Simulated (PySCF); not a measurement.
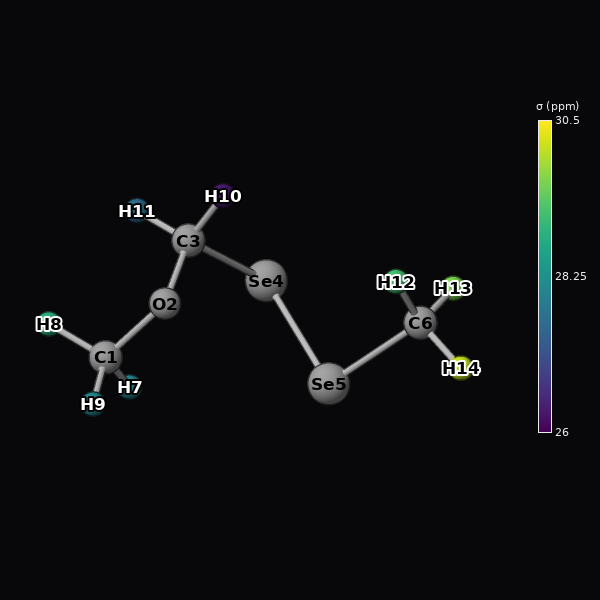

Atoms are coloured by their isotropic NMR shieldings (H only, the others grey). The geometry was computed by an optimisation with GFN2-xTB. No frequency run is at hand to confirm it as a minimum. Level of theory: GIAO PBE0/pcSseg-1 NMR shielding, non-relativistic, gas phase (PySCF 2.14.0).

Give the isotropic NMR shieldings of the H atoms atom by atom.

```
atom  σ (ppm)
  H7    28.04
  H8    28.88
  H9    28.09
 H10    26.33
 H11    27.59
 H12    29.14
 H13    29.61
 H14    30.11
```

The geometry is semi-empirical. Around Se such bond lengths and angles can be off by a tenth of an ångström or more and by several degrees, and values that hang on the shape move with them.

The PBE0/pcSseg-1 NMR shielding run behind this (14 atoms in its input) needed 50 s on one thread of Intel Xeon at 2.7 GHz, with a peak memory of 1 GiB. The host was shared with other jobs, which can slow a run.
